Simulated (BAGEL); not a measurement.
# HF/STO-3G (density fitting with qzvpp-jkfit) run of C2H4BClN− (SMILES C[BH-](Cl)C#N)

What is the energy change on altering one bond length of C2H4BClN− at HF/STO-3G (density fitting with qzvpp-jkfit)? 

The calculation is run with BAGEL 1.2.2.

11 further runs of the same task are left out: 11 that didn't finish.

## 1. Starting point

C2H4BClN−: 9 atoms, total charge -1, spin state singlet. As SMILES, `C[BH-](Cl)C#N`. The shape is that of a GFN2-xTB optimisation.

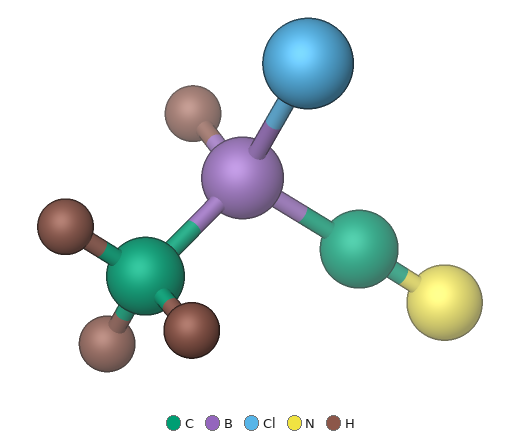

The structure, seen from a chosen angle (carbon teal, boron purple, chlorine blue, nitrogen yellow, hydrogen brown).

## 2. The energy at HF/STO-3G (density fitting with qzvpp-jkfit)

job.json reads:

```json
{ "bagel" : [

{
  "title" : "molecule",
  "basis" : "sto-3g",
  "df_basis" : "qzvpp-jkfit",
  "angstrom" : true,
  "geometry" : [
    { "atom" : "C", "xyz" : [   -0.577300,   -0.927020,   -0.158590 ] },
    { "atom" : "B", "xyz" : [    0.300490,    0.290580,    0.485280 ] },
    { "atom" : "Cl", "xyz" : [    2.128480,   -0.273480,    0.606480 ] },
    { "atom" : "C", "xyz" : [    0.300000,    1.529340,   -0.451270 ] },
    { "atom" : "N", "xyz" : [    0.279660,    2.454560,   -1.139930 ] },
    { "atom" : "H", "xyz" : [   -1.626030,   -0.636260,   -0.256750 ] },
    { "atom" : "H", "xyz" : [   -0.223790,   -1.209760,   -1.151100 ] },
    { "atom" : "H", "xyz" : [   -0.543190,   -1.821150,    0.465590 ] },
    { "atom" : "H", "xyz" : [   -0.038320,    0.593190,    1.600290 ] }
  ]
},
{
  "title" : "hf",
  "charge" : -1
},
{
  "title" : "print",
  "file" : "orbitals.molden",
  "orbitals" : true
}

]}
```

Command:

```console
BAGEL_NUM_THREADS=1 BAGEL job.json > job.out
```

What it wrote:

```text
* using 1 threads per process

  ===============================================================
  ===============================================================

  *** Geometry ***

  { "atom" : "C", "xyz" : [     -1.090939,     -1.751814,     -0.299692 ] },
  { "atom" : "B", "xyz" : [      0.567844,      0.549117,      0.917046 ] },
  { "atom" : "Cl", "xyz" : [      4.022244,     -0.516802,      1.146081 ] },
  { "atom" : "C", "xyz" : [      0.566918,      2.890034,     -0.852777 ] },
  { "atom" : "N", "xyz" : [      0.528481,      4.638446,     -2.154156 ] },
  { "atom" : "H", "xyz" : [     -3.072751,     -1.202357,     -0.485187 ] },
  { "atom" : "H", "xyz" : [     -0.422902,     -2.286115,     -2.175264 ] },
  { "atom" : "H", "xyz" : [     -1.026480,     -3.441475,      0.879838 ] },
  { "atom" : "H", "xyz" : [     -0.072414,      1.120967,      3.024110 ] },

  Number of auxiliary basis functions:      502

  Since a DF basis is specified, we compute 2- and 3-index integrals:
    o Being stored without compression. Storage requirement is 0.004 GB

  Number of basis functions:       33
  Number of electrons      :       45

    * METHOD: MOLECULE                             0.17

  *** RHF ***

  === Nuclear Repulsion ===
   175.2087396221

      * DIIS with orbital gradients will be used.

  === RHF iteration (sto-3g) ===
      0       -609.75029855          0.01827824           0.03
      1       -609.79800192          0.01545709           0.03
      2       -609.84927474          0.00155022           0.03
      3       -609.85048569          0.00018976           0.03
      4       -609.85050655          0.00005296           0.03
      5       -609.85050844          0.00000865           0.03
      6       -609.85050849          0.00000322           0.02
      7       -609.85050850          0.00000133           0.02
      8       -609.85050850          0.00000056           0.03
      9       -609.85050850          0.00000025           0.03
     10       -609.85050850          0.00000012           0.03
     11       -609.85050850          0.00000004           0.03
     12       -609.85050850          0.00000001           0.03
     13       -609.85050850          0.00000000           0.03
    * SCF iteration converged.

    * Permanent dipole moment:
           (    0.343634,     0.633591,    -0.026662) a.u.

    * METHOD: HF                                   0.45

    * METHOD: PRINT                                0.00

  ===============================================================
```

It took 0.79 s on 1 thread of Arm Neoverse V2, shared host.

## 3. The distorted shape, same level

calc.json reads:

```json
{ "bagel": [

{
  "title": "molecule",
  "basis": "sto-3g",
  "df_basis": "qzvpp-jkfit",
  "angstrom": true,
  "geometry": [
    { "atom": "C", "xyz": [   -2.770869,   -0.250154,   -0.304029 ] },
    { "atom": "B", "xyz": [   -1.893079,    0.967446,    0.339841 ] },
    { "atom": "Cl", "xyz": [    2.128480,   -0.273480,    0.606480 ] },
    { "atom": "C", "xyz": [   -1.893569,    2.206206,   -0.596709 ] },
    { "atom": "N", "xyz": [   -1.913909,    3.131426,   -1.285369 ] },
    { "atom": "H", "xyz": [   -3.819599,    0.040606,   -0.402189 ] },
    { "atom": "H", "xyz": [   -2.417359,   -0.532894,   -1.296539 ] },
    { "atom": "H", "xyz": [   -2.736759,   -1.144284,    0.320151 ] },
    { "atom": "H", "xyz": [   -2.231889,    1.270056,    1.454851 ] }
  ]
},
{
  "title": "hf",
  "charge": -1
},
{
  "title": "print",
  "file": "orbitals.molden",
  "orbitals": true
}

]}
```

Command:

```console
BAGEL_NUM_THREADS=1 BAGEL calc.json > calc.out
```

What it wrote:

```text
* using 1 threads per process

  ===============================================================
  ===============================================================

  *** Geometry ***

  { "atom" : "C", "xyz" : [     -5.236184,     -0.472723,     -0.574532 ] },
  { "atom" : "B", "xyz" : [     -3.577401,      1.828208,      0.642206 ] },
  { "atom" : "Cl", "xyz" : [      4.022244,     -0.516802,      1.146081 ] },
  { "atom" : "C", "xyz" : [     -3.578327,      4.169125,     -1.127617 ] },
  { "atom" : "N", "xyz" : [     -3.616764,      5.917538,     -2.428995 ] },
  { "atom" : "H", "xyz" : [     -7.217996,      0.076734,     -0.760027 ] },
  { "atom" : "H", "xyz" : [     -4.568146,     -1.007024,     -2.450104 ] },
  { "atom" : "H", "xyz" : [     -5.171725,     -2.162383,      0.604998 ] },
  { "atom" : "H", "xyz" : [     -4.217659,      2.400058,      2.749270 ] },

  Number of auxiliary basis functions:      502

  Since a DF basis is specified, we compute 2- and 3-index integrals:
    o Being stored without compression. Storage requirement is 0.004 GB

  Number of basis functions:       33
  Number of electrons      :       45

    * METHOD: MOLECULE                             0.17

  *** RHF ***

  === Nuclear Repulsion ===
   135.8521835084

      * DIIS with orbital gradients will be used.

  === RHF iteration (sto-3g) ===
      0       -609.58663016          0.02006573           0.03
      1       -609.63276429          0.01730297           0.03
      2       -609.69697156          0.00175825           0.03
      3       -609.69851823          0.00030155           0.03
      4       -609.69857630          0.00012651           0.02
      5       -609.69859117          0.00005231           0.03
      6       -609.69859385          0.00002275           0.03
      7       -609.69859441          0.00000396           0.03
      8       -609.69859443          0.00000158           0.03
      9       -609.69859443          0.00000048           0.02
     10       -609.69859443          0.00000024           0.03
     11       -609.69859443          0.00000010           0.03
     12       -609.69859443          0.00000003           0.03
     13       -609.69859443          0.00000001           0.03
    * SCF iteration converged.

    * Permanent dipole moment:
           (    4.649224,    -0.823980,     0.596626) a.u.

    * METHOD: HF                                   0.44

    * METHOD: PRINT                                0.00

  ===============================================================
```

Wall time 0.79 s (1 thread of Arm Neoverse V2, shared host).

## 4. Results

Level: HF/STO-3G (density fitting with qzvpp-jkfit).

| quantity | value |
| --- | --- |
| first shape: total energy | -609.85051 Eh |
| first shape: HOMO energy | -3.27 eV |
| first shape: LUMO energy | 15.03 eV |
| first shape: HOMO–LUMO gap (to an unbound level, set by the basis) | 18.30 eV |
| distorted shape: total energy | -609.69859 Eh |
| distorted shape: HOMO energy | 1.19 eV |
| distorted shape: LUMO energy | 7.23 eV |
| distorted shape: HOMO–LUMO gap (to an unbound level, set by the basis) | 6.04 eV |
| energy change with the B2–Cl3 bond stretched from 1.917 to 4.217 Å | 4.134 eV |

In words: With the B2–Cl3 bond stretched from 1.917 to 4.217 Å the energy rises by 4.13 eV (95 kcal/mol). The first shape isn't relaxed at this level, so the change isn't measured from a minimum. The minimal basis adds a large error of its own. The HOMO (distorted shape) lies at positive energy, 1.19 eV: the electron is unbound at this level or held by a compact basis; values depend on the basis.
